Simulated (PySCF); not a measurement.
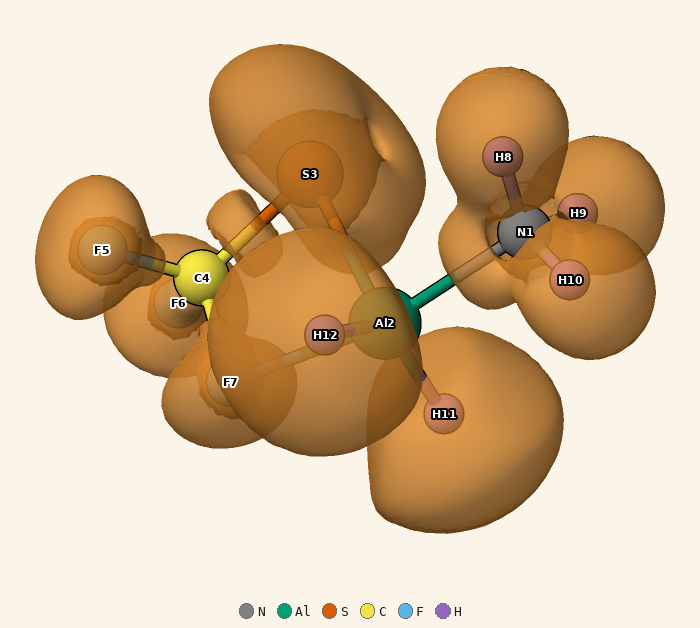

Figure 1: CH$_{5}$AlF$_{3}$NS. Isosurface of the electron localisation function at 0.75 (orange), seen at a tilt. Only the valence region is drawn (cores and ρ < 0.01 e/Å³ removed).

Geometry: GFN2-xTB.

Computed with PySCF 2.14.0, PBE0/pcSseg-1, SCF density, gas phase, non-relativistic.

Input

```
{"job": {"kind": "nmr", "xc": "PBE0", "basis": "pcSseg-1"}, "charge": 0, "multiplicity": 1}
N      2.157504     0.083246     0.059204
Al     0.248929    -0.604433     0.022991
S     -0.652376     1.474988     0.325215
C     -2.107614     0.486943     0.317117
F     -2.756002     0.465899     1.478466
F     -2.995363     0.837528    -0.609446
F     -1.830251    -0.843552     0.051019
H      2.353534     0.626209     0.901161
H      2.370882     0.669823    -0.748089
H      2.786726    -0.714201     0.045675
H      0.171316    -1.073030    -1.449904
H      0.253913    -1.410107     1.345284
```

Run with:

```sh
OMP_NUM_THREADS=1 python probes_run.py task.json out
```

What do the ELF domains correspond to?

Answer. The ELF exceeds this value in one region between bonded C–S atoms (shared pairs), two regions around hydrogen nuclei, three regions on F in which the atom's valence shell and bonds are merged, one region on S in which the atom's valence shell and bonds are merged and one joined region spread over several atoms (H, N), in which their bonds and any lone pairs are merged.

Values along some short contacts:
C–F (1.33 Å): the ELF peaks at about 0.85 between the atoms: a polar covalent bond. C–S (1.76 Å): the ELF peaks at about 0.95 between the atoms; a covalent bond.

Time and hardware: the PBE0/pcSseg-1 NMR shielding run behind this (12 atoms in its input) needed 65 s on one thread (processor not recorded).
